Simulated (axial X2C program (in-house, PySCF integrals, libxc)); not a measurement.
## Run report: RaB, relativistic diatomic calculation

System: RaB, single determinant with Ω = 3/2.
Method: HF, two-component X2C with atomic mean-field Coulomb and Gaunt terms, Ra dyall-cv3z, B dyall-v3z (cores contracted) (axial X2C program (in-house, PySCF integrals, libxc)).

### Input
```
{"zs": [88, 5], "q": 0, "bas": ["dyall-cv3z", "dyall-v3z"], "levels": ["PBE0", "HF", "PBE50"], "cc": true, "r0": 2.86, "thr": -2.0, "nmax": 90, "npts": 10, "nst": 2, "ntry": 6}
```

The line is the task of a batch: nuclear charges, charge, bases, the levels to run, a first guess of the distance and further settings. This report covers HF with spin-orbit coupling. The log is that of the reference distance 2.632 Å.

Launched within a batch (the task file carries these settings):
```bash
python <driver script> task.json out
```

### Output
```
two-component X2C + atomic mean field  HF
basis functions 221  fitting functions 1203  grid points 5082
iter        total energy     max residual
   1     -25017.067958574     1.28e+00
   2     -25017.104126377     1.05e-02
   3     -25017.108447795     9.55e-02
   4     -25017.112334756     1.12e-01
   5     -25017.113508680     3.66e-02
   6     -25017.114074530     1.97e-02
   7     -25017.114143303     1.07e-02
   8     -25017.114188336     2.98e-03
   9     -25017.114199690     3.71e-03
  10     -25017.114209715     1.74e-03
  11     -25017.114217992     9.97e-04
  12     -25017.114225417     2.37e-03
  13     -25017.114232634     2.16e-03
  14     -25017.114236989     7.96e-04
  15     -25017.114238619     2.08e-04
  16     -25017.114239014     3.46e-04
  17     -25017.114239115     1.44e-04
  18     -25017.114239156     2.76e-05
  19     -25017.114239187     1.13e-04
  20     -25017.114239213     1.04e-04
  21     -25017.114239231     3.71e-05
  22     -25017.114239239     1.43e-05
  23     -25017.114239242     2.36e-05
  24     -25017.114239243     1.18e-05
  25     -25017.114239244     1.08e-06
converged
one-electron -34189.75374905  Coulomb 9555.21518451  exact exchange -445.01823365  xc functional 0.00000000  nuclear repulsion 88.46427538  atomic mean-field constant -26.02171644
correlated 13  virtual 279  natural virtual 90  E(MP2) -0.230803544  MP2 remainder -0.013483272
iter   CCSD correlation   residual
   1     -0.237676031   1.27e-01
   2     -0.246588493   5.61e-02
   3     -0.247971883   2.68e-02
   4     -0.248573591   1.54e-02
   5     -0.248820727   7.19e-03
   6     -0.248888642   3.78e-03
   7     -0.248919968   1.96e-03
   8     -0.248913388   7.76e-04
   9     -0.248909502   3.85e-04
  10     -0.248909384   2.34e-04
  11     -0.248909373   1.61e-04
  12     -0.248909258   1.03e-04
  13     -0.248909455   6.38e-05
  14     -0.248909760   4.24e-05
  15     -0.248910398   2.92e-05
  16     -0.248910760   1.92e-05
  17     -0.248910867   1.09e-05
  18     -0.248910807   5.36e-06
  19     -0.248910773   2.37e-06
  20     -0.248910765   1.19e-06
(T) -0.009549301495996237  T1 0.0456  D1 0.1252  max T2 0.089
```

### The points of the curve

```tsv
R (Å)	E (hartree)	dipole (D; origin at the first atom, positive when the second is positive)	highest filled (eV)	lowest empty (eV)
2.474	−25017.105751	−2.53	−4.69	0.10
2.553	−25017.110959	−2.95	−4.76	0.06
2.632	−25017.114239	−3.39	−4.84	0.02
2.724	−25017.116093	−3.92	−4.92	−0.03
2.816	−25017.116285	−4.47	−5.01	−0.08
```

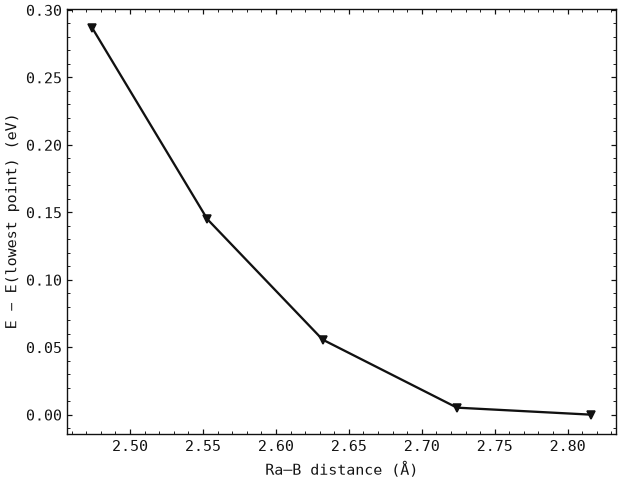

**Figure 1.** Energy at 5 bond lengths, for one set of occupations held fixed; the line joins the points. The lowest point is at 2.82 Å, the end of the range, so no minimum is bracketed. The lowest point lies 0.52 eV below Ra + B.

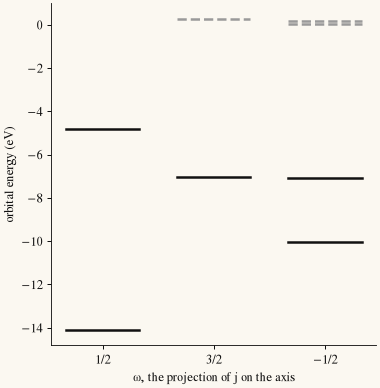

**Figure 2.** Orbital energies near the frontier at 2.63 Å, filled (solid) and empty (dashed). The highest filled spinor (1/2; 71 % Ra s, 19 % Ra p) lies at −4.84 eV, the lowest empty one (−1/2; 76 % Ra s, 18 % Ra p) at 0.02 eV.

### Key numbers

- outcome: converged
- hardware: 1 thread of INTEL XEON PLATINUM @ 2.30GHz (Emerald Rapids), 24 GiB of memory available, shared host
- wall time: 8.9 s
- peak memory: 0.89 GiB

### Remarks

Hartree–Fock lacks correlation, so it usually binds too weakly. To bear in mind: 5 of the 10 points asked for were kept.
